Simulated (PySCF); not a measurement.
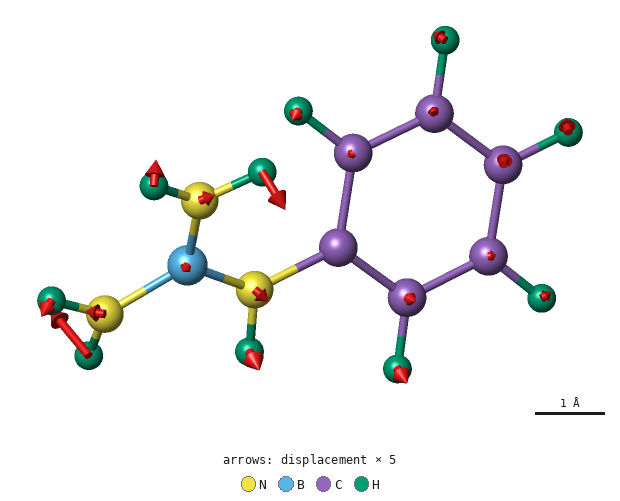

This is a relaxation of C6H10BN3. The starting structure is drawn; red arrows show the displacements, magnified 5 times. The two geometries are superimposed by the best rigid fit.

The picture is a ball-and-stick view, seen at a tilt.

The start comes from GFN2-xTB. Its atoms were then displaced at random by about 0.01 Å.

Level of theory: PySCF, PBE0-D3(BJ)/def2-SVP geometry optimisation, gas phase. 

> Atoms of which element are displaced furthest, and by how much?

Hydrogen: up to 0.21 Å, against 0.06 Å for nitrogen.

> What happened in the run?

Over 14 geometry steps the energy falls by 0.217 eV. The largest move after the best rigid fit is that of an H atom, 0.21 Å. By element the largest moves are H 0.21 Å, N 0.06 Å, C 0.05 Å, B 0.03 Å. Among the contacts that change: B–N 1.406 → 1.452 Å, B–N 1.387 → 1.420 Å, C–N 1.411 → 1.384 Å, C–H 1.067 → 1.094 Å. Bond angles that change, for instance: N–B–N 124.5° → 121.3°, C–N–H 109.7° → 113.0°, B–N–H 118.3° → 115.6°. The run took 7.2 min on 1 thread of Arm Neoverse N1, with other jobs on the host.
